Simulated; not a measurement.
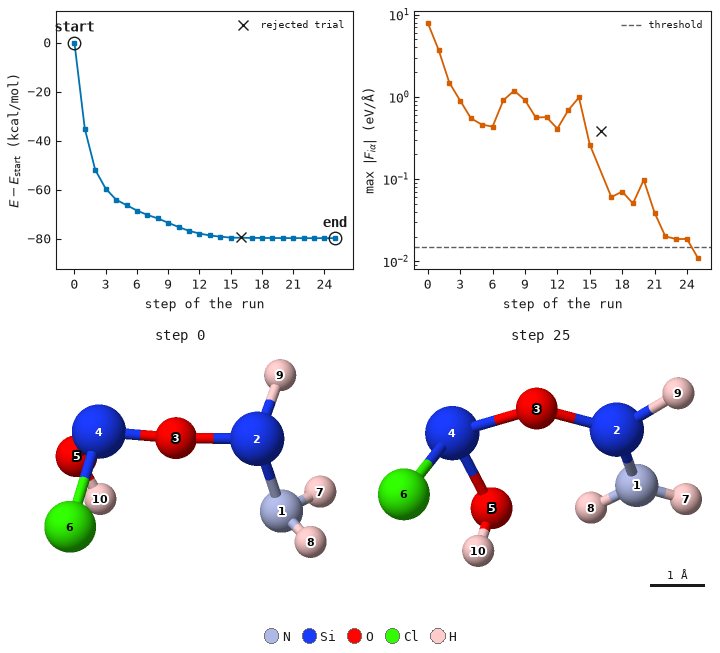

First and last geometry of a relaxation of Si₂NH₄O₂Cl, with the history of the run. Style: ball-and-stick. Shown face on.

The run was meant to prepare an end point of a later path (inversion) calculation, from a guessed geometry; whether the relaxed structure still is that end point isn't judged here.

Level of theory: RKS PBE/def2-SVP. Settings: no spin polarisation; force threshold 0.015 eV/Å; at most 40 steps.

What do the curves and the structures tell?

Answer. It converged. Over 24 accepted moves (25 points after the start) the energy falls by 79.8 kcal/mol. The largest force component goes from 7.9 to 0.011 eV/Å. The line search rejected the trial step at point 16 of the run, counted from 0. H8 moves most after the best rigid fit: 2.19 Å. Largest moves by element: H 2.19 Å, O 1.43 Å, Cl 0.78 Å, Si 0.63 Å, N 0.62 Å. Near-neighbour distances that change, for instance: O3–Si4 1.451 → 1.924 Å, Si4–O5 1.688 → 1.770 Å, Si2–O3 1.520 → 1.589 Å, N1–Si2 1.732 → 1.676 Å. Among the angles between lasting bonds that change: Si2–O3–Si4 175.5° → 127.1°, Si2–N1–H7 104.7° → 128.4°, N1–Si2–O3 104.5° → 121.9°. Among other motions, groups turn about Si4–O5 by about 55°.

Time and hardware: the PBE/def2-SVP relaxation behind this (10 atoms in its input) took 85 s of wall time on 2 threads of Arm Neoverse V1, with a peak memory of 0.16 GiB. Command: `dft run input.yaml --threads 2 --pin off --max-ram 3072MiB --backend cpu --events-out ev --progress --plain --runs-dir out`. The host was shared, and the program was a development build.
